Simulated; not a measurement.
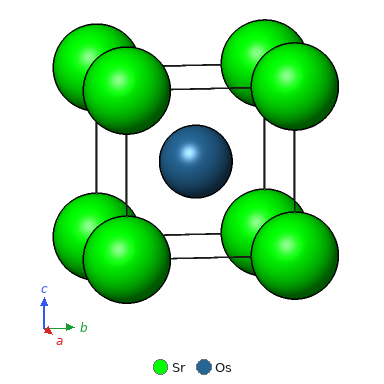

Spheres-only drawing of the structure, looking slightly off an axis. Lines trace the edges of the conventional unit cell.

SrOs, caesium chloride (CsCl, B2) type, space group Pm-3m (No. 221), a = 3.600 Å, b = 3.600 Å, c = 3.600 Å, α = 90.00°, β = 90.00°, γ = 90.00°. It goes back to a structure type filled with these elements by a generator (whether the compound takes this form wasn't checked). Earlier steps of the study, as a rule a relaxation of our own, may have changed the cell and positions, so they can lie some per cent off the listed ones. It went into a calculation with the program.

This one geometry was computed with an electronic-structure code (DFT, plane waves, PAW) at five levels of theory: r2SCAN, PBE, PBEsol, LDA and PBE with spin-orbit coupling.

Which level gives the highest pressure at this volume, and what does that say about its equilibrium volume?

Answer. Highest: PBE with spin-orbit coupling (1.1 GPa), which points to the largest equilibrium volume. Lowest, with the smallest volume: LDA (-6.6 GPa). Levels within 0.5 GPa of each other can't be told apart.

How does the band gap change with the level of theory?

Answer. All levels give a metal.

Collect the results in a table.

Answer.
| level | cutoff (eV) | k-mesh of the run's cell | gap (eV) | pressure (GPa) |
| --- | --- | --- | --- | --- |
| r2SCAN | 500 | 10×10×10 | metal | -0.9 |
| PBE | 420 | 10×10×10 | metal | 0.0 |
| PBEsol | 420 | 10×10×10 | metal | -4.1 |
| LDA | 420 | 10×10×10 | metal | -6.6 |
| PBE with spin-orbit coupling | 420 | 10×10×10 | metal | 1.1 |

Gaps are taken on the k-mesh, the band path or extra points of each run.

Wall-clock times with 2 atoms in the input: LDA single point, 1.7 s; PBEsol single point, 1.8 s; r2SCAN single point, 4.6 s; PBE single point, 10 s; PBE single point with spin-orbit coupling, 11 s. They ran on 2 threads of Arm Neoverse V1. Launch command: `dft run input.yaml --threads 2 --pin off --max-ram 2662MiB --backend cpu --events-out ev --progress --plain --runs-dir out`. The times give a sense of scale, and aren't a controlled comparison. The hosts were shared, so the times are rough. The program was a development build.
